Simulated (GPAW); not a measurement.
# In2Te2 monolayer: work function by functional and basis, part 2 of 2

Aim: the work function of both faces of In2Te2 monolayer, and its spread over functionals and bases. Where a layer proves gapped, the work function hangs on where the smearing puts the Fermi level, and the band edges take its place.

GPAW 26.7.0; GPAW, PAW setups; layer in a repeated cell with vacuum, relaxation of atoms and in-plane cell (the session's first sound run).

So far, upper work function (eV): step 3 (the slab's potential, PBE, GPAW) 4.67; step 4 (LDA) 4.97; step 5 (revPBE) 4.56; step 6 (RPBE) 4.56.

## 7. OptPBE vdW: xc = "optPBE-vdW"

Level of this step: GPAW, PAW setups; slab in vacuum (GPAW).

The same geometry under optPBE-vdW, to see how far the functional moves the levels against the vacuum (the van der Waals functionals take revPBE setups).

Input file run.py:

```python
import json
import numpy as np
from ase import Atoms
from gpaw import GPAW, PW

slab = Atoms(
    ['Te', 'In', 'In', 'Te'],
    positions=[
        [-0.00000, 2.52067, 8.00000],
        [-0.00000, 0.00000, 9.38422],
        [0.00000, 0.00000, 12.20074],
        [0.00000, 2.52067, 13.58494]],
    cell=[[4.36592, -0.0, 0.0], [-2.18296, 3.781, 0.0], [0.0, 0.0, 21.5849]],
    pbc=[True, True, False])

slab.calc = GPAW(mode=PW(400), xc='optPBE-vdW', kpts={'size': (9, 9, 1), 'gamma': True},
                 occupations={'name': 'fermi-dirac', 'width': 0.05}, nbands='160%',
                 convergence={'density': 1e-05}, maxiter=200,
                 poissonsolver={'dipolelayer': 'xy'},
                 symmetry={'tolerance': 1e-3}, txt='slab.txt')
result = {}
energy = slab.get_potential_energy()
fermi = slab.calc.get_fermi_level()
v = slab.calc.get_electrostatic_potential().mean((0, 1)) - fermi
n = slab.calc.get_pseudo_density().mean((0, 1))
L = slab.cell[2, 2]
z = np.arange(len(v)) * L / len(v)
low, high = slab.positions[:, 2].min(), slab.positions[:, 2].max()
below, above = np.interp([low - 5.8, high + 5.8], z, v)
slopes = [np.interp(x, z, np.gradient(v, z)) for x in (low - 5.8, high + 5.8)]
eps = np.array([[slab.calc.get_eigenvalues(k, s) for k in range(len(slab.calc.get_ibz_k_points()))]
                for s in range(slab.calc.get_number_of_spins())]) - fermi
top, bottom = eps[eps < 0].max(), eps[eps > 0].min()
dipole = slab.get_dipole_moment()[2]
print(f'energy {energy:.4f} eV, Fermi level {fermi:.4f} eV, dipole {dipole:.5f} e A')
print(f'potential 5.8 A off the faces, from the Fermi level: lower {below:.4f} eV, upper {above:.4f} eV')
print(f'slope of the potential there: lower {slopes[0]:.5f}, upper {slopes[1]:.5f} eV/A')
print(f'nearest levels on the mesh: {top:.4f} and {bottom:.4f} eV')
print('magnetic moment', round(slab.get_magnetic_moment(), 3))
result.update(energy=energy, fermi=fermi, dipole=dipole, below=below, above=above, slopes=slopes, edges=[top, bottom],
              z=z.tolist(), v=v.tolist(), n=n.tolist(), positions=slab.positions.tolist(),
              forces=slab.get_forces(apply_constraint=False).tolist(), moments=slab.get_magnetic_moments().tolist())
json.dump(result, open('result.json', 'w'))
```

The run is started by

```sh
$ OMP_NUM_THREADS=1 OPENBLAS_NUM_THREADS=1 python run.py
```

What it wrote:

```text
energy -73.2193 eV, Fermi level -1.1173 eV, dipole 0.00009 e A
potential 5.8 A off the faces, from the Fermi level: lower 4.8982 eV, upper 4.8900 eV
slope of the potential there: lower -0.00001, upper 0.00001 eV/A
nearest levels on the mesh: -0.7427 and 0.6290 eV
magnetic moment 0.0
```

Elapsed: 47 s, on 1 thread of Arm Neoverse V2, shared host; peak memory 0.47 GiB.

This step gave:

- dipole along the normal: 9.18e-5 e·Å
- levels nearest the Fermi level on the mesh: -0.7427, 0.6290 eV from the Fermi level
- upper work function: 4.890 eV
- lower work function: 4.898 eV
- upper ionisation energy: 5.633 eV

The highest filled level lies 0.743 eV under the Fermi level, so the ionisation energy from the upper face is 4.890 + 0.743 = 5.633 eV, against 5.417 eV in the base run.

## 8. Self-consistent run: xc = "vdW-DF2"

The same geometry under vdW-DF2, to see how far the functional moves the levels against the vacuum (the van der Waals functionals take revPBE setups).

run.py, as its differences from that of step 7:

```diff
@@ -15,3 +15,3 @@
 
-slab.calc = GPAW(mode=PW(400), xc='optPBE-vdW', kpts={'size': (9, 9, 1), 'gamma': True},
+slab.calc = GPAW(mode=PW(400), xc='vdW-DF2', kpts={'size': (9, 9, 1), 'gamma': True},
                  occupations={'name': 'fermi-dirac', 'width': 0.05}, nbands='160%',
```

What it wrote:

```text
energy -412.9866 eV, Fermi level -1.2253 eV, dipole 0.00009 e A
potential 5.8 A off the faces, from the Fermi level: lower 5.0718 eV, upper 5.0637 eV
slope of the potential there: lower -0.00012, upper 0.00012 eV/A
nearest levels on the mesh: -0.6959 and 0.5773 eV
magnetic moment 0.0
```

Wall time 49 s (1 thread); peak memory 0.47 GiB.

This step gave:

```
dipole along the normal                    : 9.20e-5 e·Å
levels nearest the Fermi level on the mesh : -0.6959, 0.5773 eV from the Fermi level
upper work function                        : 5.064 eV
lower work function                        : 5.072 eV
upper ionisation energy                    : 5.760 eV
```

The highest filled level lies 0.696 eV under the Fermi level, so the ionisation energy from the upper face is 5.064 + 0.696 = 5.760 eV, against 5.417 eV in the base run.

## 9. Real-space grid: mode = "fd"

A real-space grid is a second complete basis, so it checks the plane-wave result.

run.py, as its differences from that of step 8:

```diff
@@ -3,3 +3,3 @@
 from ase import Atoms
-from gpaw import GPAW, PW
+from gpaw import GPAW
 
@@ -15,3 +15,3 @@
 
-slab.calc = GPAW(mode=PW(400), xc='vdW-DF2', kpts={'size': (9, 9, 1), 'gamma': True},
+slab.calc = GPAW(mode='fd', h=0.18, xc='PBE', kpts={'size': (9, 9, 1), 'gamma': True},
                  occupations={'name': 'fermi-dirac', 'width': 0.05}, nbands='160%',
```

What it wrote:

```text
energy -13.4791 eV, Fermi level -4.6764 eV, dipole 0.00071 e A
potential 5.8 A off the faces, from the Fermi level: lower 4.6805 eV, upper 4.6723 eV
slope of the potential there: lower -0.00002, upper 0.00002 eV/A
nearest levels on the mesh: -0.7468 and 0.6371 eV
magnetic moment 0.0
```

Run time: 2.2 min. Hardware: 1 thread; peak memory 0.7 GiB.

This step gave:

| Property | Result |
| --- | --- |
| dipole along the normal | 7.07e-4 e·Å |
| levels nearest the Fermi level on the mesh | -0.7468, 0.6371 eV from the Fermi level |
| upper work function | 4.672 eV |
| lower work function | 4.680 eV |
| upper ionisation energy | 5.419 eV |

The electrostatic potential energy of an electron (without an applied field's), less the Fermi level, planar mean oscillates, so the rows of the table below give means over windows of 2 Å about each position, cut where the curve ends. Its maxima inside the range that stand out by 2 % of the span (Å: eV): 8.7: -6.21, 10.8: 2.47, 12.9: -6.21. Its minima: 8.0: -13.0, 9.4: -10.7, 12.2: -10.7, 13.6: -13.0.

Electrostatic potential energy of an electron (without an applied field's), less the Fermi level, planar mean against z; means over each step:

```csv
z (Å),"electrostatic potential energy of an electron (without an applied field's), less the Fermi level, planar mean (eV)"
0,4.68
2,4.68
4,4.68
6,4.18
8,-7.03
10,-3.33
12,-5.21
14,-5.03
16,4.51
18,4.67
20,4.67
```

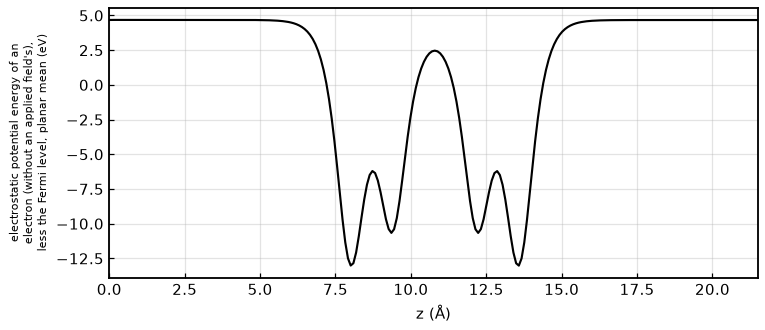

Electrostatic potential energy of an electron (without an applied field's), less the Fermi level, planar mean against z.

The highest filled level lies 0.747 eV under the Fermi level, so the ionisation energy from the upper face is 4.672 + 0.747 = 5.419 eV, against 5.417 eV in the base run.

## 10. Atomic orbitals: mode = "lcao"

Atom-centred orbitals end a few angstrom from the surface, which tests how much the density's tail matters.

run.py, as its differences from that of step 9:

```diff
@@ -15,4 +15,4 @@
 
-slab.calc = GPAW(mode='fd', h=0.18, xc='PBE', kpts={'size': (9, 9, 1), 'gamma': True},
-                 occupations={'name': 'fermi-dirac', 'width': 0.05}, nbands='160%',
+slab.calc = GPAW(mode='lcao', basis='dzp', h=0.18, xc='PBE', kpts={'size': (9, 9, 1), 'gamma': True},
+                 occupations={'name': 'fermi-dirac', 'width': 0.05}, nbands='120%',
                  convergence={'density': 1e-05}, maxiter=200,
```

What it wrote:

```text
energy -12.0090 eV, Fermi level -4.4061 eV, dipole 0.00071 e A
potential 5.8 A off the faces, from the Fermi level: lower 4.4102 eV, upper 4.4020 eV
slope of the potential there: lower -0.00000, upper -0.00000 eV/A
nearest levels on the mesh: -0.7409 and 0.6368 eV
magnetic moment 0.0
```

Elapsed: 36 s, on 1 thread; peak memory 0.32 GiB.

Numbers from this step:

| Property | Result |
| --- | --- |
| dipole along the normal | 7.09e-4 e·Å |
| levels nearest the Fermi level on the mesh | -0.7409, 0.6368 eV from the Fermi level |
| upper work function | 4.402 eV |
| lower work function | 4.410 eV |
| upper ionisation energy | 5.143 eV |

The electrostatic potential energy of an electron (without an applied field's), less the Fermi level, planar mean oscillates, so the rows of the table below give means over windows of 2 Å about each position, cut where the curve ends. Its maxima inside the range that stand out by 2 % of the span (Å: eV): 8.7: -6.42, 10.8: 2.44, 12.9: -6.43. Its minima: 8.0: -13.2, 9.4: -10.8, 12.2: -10.8, 13.6: -13.2.

The electrostatic potential energy of an electron (without an applied field's), less the Fermi level, planar mean by z; means over each step:

```csv
z (Å),"electrostatic potential energy of an electron (without an applied field's), less the Fermi level, planar mean (eV)"
0,4.41
2,4.41
4,4.41
6,4.00
8,-7.18
10,-3.40
12,-5.32
14,-5.14
16,4.30
18,4.40
20,4.40
```

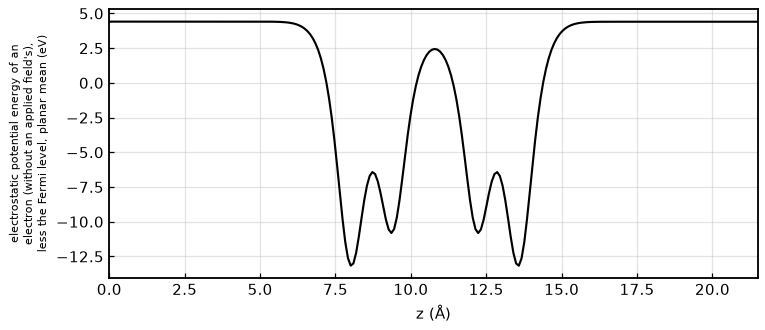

Electrostatic potential energy of an electron (without an applied field's), less the Fermi level, planar mean, plotted against z.

The highest filled level lies 0.741 eV under the Fermi level, so the ionisation energy from the upper face is 4.402 + 0.741 = 5.143 eV, against 5.417 eV in the base run.

## 11. The ladder

Times are for 1 thread of Arm Neoverse V2, shared host. The runs compared:

```csv
no.,run,upper ionisation energy (eV),time,memory (GiB)
1,pw,5.417,42 s,0.25
2,LDA,5.641,41 s,0.24
3,revPBE,5.333,42 s,0.25
4,RPBE,5.340,43 s,0.25
5,optPBE vdW,5.633,47 s,0.47
6,vdW DF2,5.760,49 s,0.47
7,fd,5.419,2.2 min,0.7
8,lcao,5.143,36 s,0.32
```

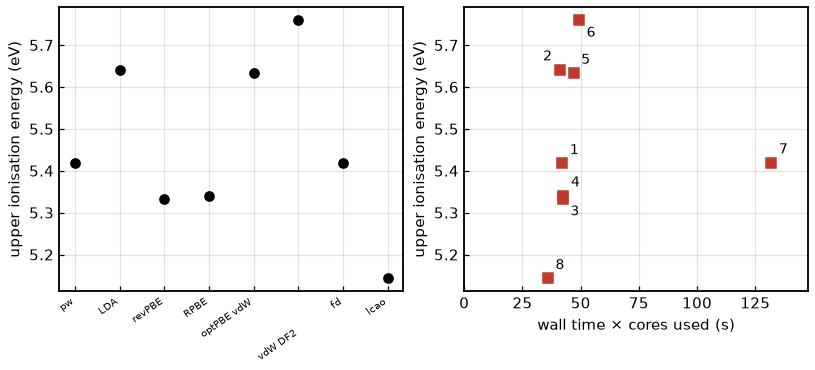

The series as plots; the last panel sets the first result against cost, with the runs numbered as in the table.

## 12. Side by side

Results and costs are gathered.

This step: comparison of work functions, dipole and cost (GPAW 26.7.0).

Ladder, by row:

```csv
step,code,"work function, upper (eV)","work function, lower (eV)",dipole (e Å),wall time (s),peak memory (GiB),threads
pw,GPAW,4.673,4.681,9.21e-5,42.08,0.25,1
LDA,GPAW,4.967,4.975,8.74e-5,40.99,0.24,1
revPBE,GPAW,4.562,4.57,9.30e-5,42.28,0.25,1
RPBE,GPAW,4.562,4.57,9.35e-5,42.55,0.25,1
optPBE-vdW,GPAW,4.89,4.898,9.18e-5,46.96,0.47,1
vdW-DF2,GPAW,5.064,5.072,9.20e-5,49.28,0.47,1
fd,GPAW,4.672,4.68,7.07e-4,131.9,0.7,1
lcao,GPAW,4.402,4.41,7.09e-4,35.9,0.32,1
```

## 13. Outcome

| Quantity | Value |
| --- | --- |
| work function, upper and lower face (Fermi level placed in the gap by the smearing) | 4.673 and 4.681 eV |
| ionisation energy from the upper face (highest filled level on the mesh) | 5.42 eV |
| electron affinity from the upper face (lowest empty Kohn-Sham level on the mesh) | 4.04 eV |
| dipole along the normal | 9.2e-5 e Å, near the numerical noise |

What this shows: With plane waves and PBE the ionisation energy from the upper face is 5.42 eV and the Kohn-Sham electron affinity 4.04 eV. The levels nearest the Fermi level on the mesh lie 1.38 eV apart, so the slab is gapped there: the smearing puts the Fermi level inside the gap, and from either face the ionisation energy is the work function plus 0.74 eV. Both are Kohn-Sham levels on the mesh, and semilocal gaps are too small, so the affinity tends to come out too large and the ionisation energy too small. Work functions of a gapped slab move with the place of the Fermi level in the gap; over the runs without a planted fault the highest filled level on the mesh lies 5.14 (lcao) to 5.76 eV (vdW-DF2) under the upper vacuum level. With elements this heavy, spin-orbit coupling can move band edges by tenths of an eV. The layer's cell and atoms come from the relaxation; spin-orbit coupling and temperature are left out.

[Logs are printed without paths, hosts, clocks, repeated set-up lines and the standing remarks that a program may print on its own settings, such as how far it seeks lower states.]

[Hosts, paths, dates, database ids (printed as entryN), source tags and the programs' standing remarks are cut or masked in the printed files.]
